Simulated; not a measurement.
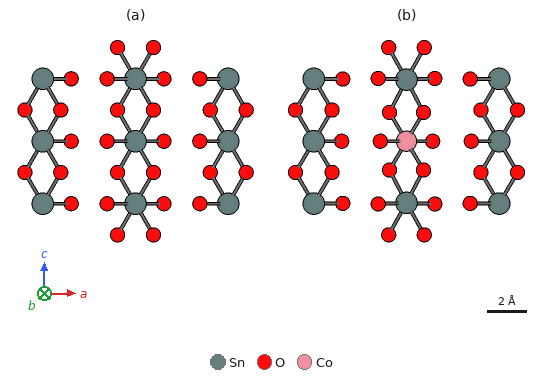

Left: perfect SnO2. Right: the same region with one point defect, after relaxing the atoms in a supercell of 72 sites. A ball-and-stick model of the atoms within 6.0 Å of one point, in a slice 3.4 Å thick across the line of sight, seen along the b axis.

Level of theory: DFT, PBEsol, PAW, plane waves. Settings: plane-wave cutoff 420 eV; k-point mesh 1 × 1 × 1; mesh shifted by (0.25, 0.25, 0.25); collinear spin. Fermi-Dirac smearing of 0.01 eV. The axes drawn are those of the host's conventional cell.

> What kind of defect was made?

A tin atom is replaced by cobalt.

The charge state of the cell is 0.

> How does the lattice respond?

In the host the Sn atom has 6 O at 2.07 Å; the Co atom ends with 6 O at 1.90 to 1.93 Å. Of the host's atoms, an oxygen atom moves furthest from its site, by 0.16 Å. The cell's net moment is 1.00 μB.

Timing: the PBEsol relaxation behind this (72 atoms in its input) took 23 s (wall time) on one NVIDIA GB300 GPU, with 8 threads of Arm Neoverse V2. The machine was shared, so the time is rough. The program was a development build.
